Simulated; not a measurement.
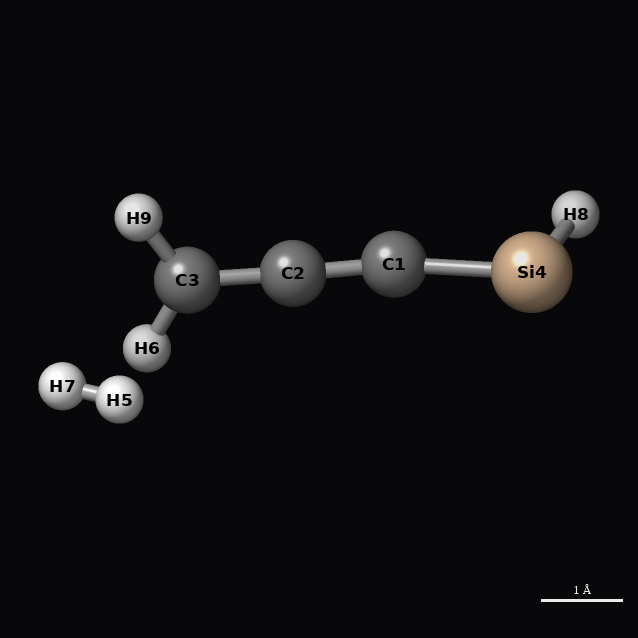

Numbered structure. Charge +1, singlet. The geometry was computed by an optimisation with PBE0-D4/def2-TZVP. No frequency run is at hand to confirm it as a minimum.

### Describe the coordination of atom 3.

C3 has 3 neighbours (C2 at 1.32, H6 at 1.09, H9 at 1.09 Å); the arrangement is trigonal planar.

### Describe the coordination of atom 2.

C2 has 2 neighbours (C1 at 1.26, C3 at 1.32 Å); the arrangement is linear.

### What is the geometry at Si4?

Si4 has 2 neighbours (C1 at 1.76, H8 at 1.50 Å); the arrangement is bent.

Timing: the PBE0-D4/def2-TZVP run behind this (9 atoms in its input) took 67 s of wall time on 2 threads of Arm Neoverse V2. The host was shared, so the time is rough. The program was a development build.
